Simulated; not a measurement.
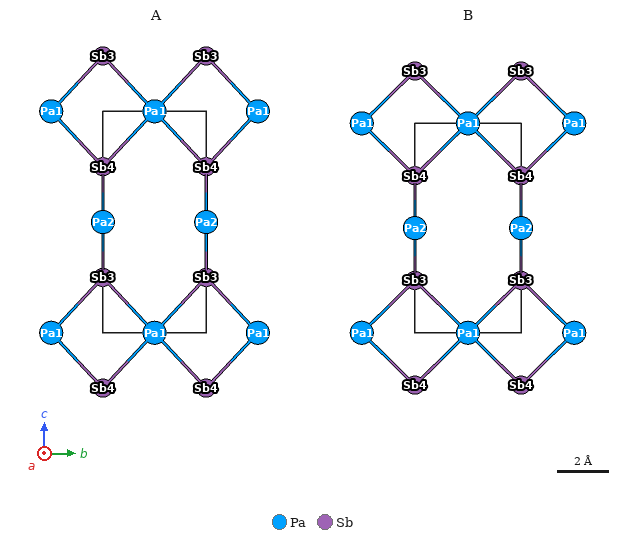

Two geometries of crystalline PaSb (built on the PtS type) (coarse preliminary run), drawn at one scale. One is the start of a relaxation, the other its converged end. The picture is a ball-and-stick view of the cell of the calculation, seen along the a axis.

Level of theory: DFT LDA, scalar-relativistic, plane waves, PAW. (plane-wave cutoff 420 eV; k-point mesh 4 × 4 × 4; occupations gaussian; smearing width 0.05 eV; collinear spin; cell relaxed at fixed volume; force threshold 0.04 eV/Å; at most 40 steps)

Which one is relaxed?

Answer. Structure A is the relaxed one. Case: volume 37.455 Å^3/atom. The atoms keep their places relative to the cell (all moves are under 0.005 Å). The drawn cell changes at constant volume: a = b 4.236 → 4.119 Å (−2.8 %), c 8.350 → 8.831 Å (+5.8 %). Some distances before and after: Pa1–Sb3 2.974 → 3.019 Å. Among the angles between lasting bonds that change: Sb3–Pa1–Sb4 89.2° → 94.0°, Sb3–Pa1–Sb3 90.8° → 86.0°, Pa1–Sb3–Pa1 90.8° → 86.0°. The space group stays P4_2/mmc (No. 131). The energy falls by 64.8 meV per cell of the calculation in 3 accepted moves (4 points after the start). All forces vanish by symmetry, so only the cell relaxes. Pressure: −1.33 GPa at the start and −3.19 GPa at the end. The SCF was repeated once at an unchanged geometry on a basis and grid sized afresh for the cell, which shifted the energy by less than 0.05 meV per cell of the calculation at most.

Limits of the set-up: the k-point mesh is coarse for a cell with partly filled bands.

Cost: the LDA fixed-volume relaxation behind this (4 atoms in its input) needed 49 s of wall time on 4 threads of Arm Neoverse N1, with a peak memory of 0.69 GiB. The command was `dft run input.yaml --threads 4 --pin off --max-ram 4096MiB --backend cpu --events-out ev --progress --plain --runs-dir out`. The host was shared with other jobs. The program was a development build.
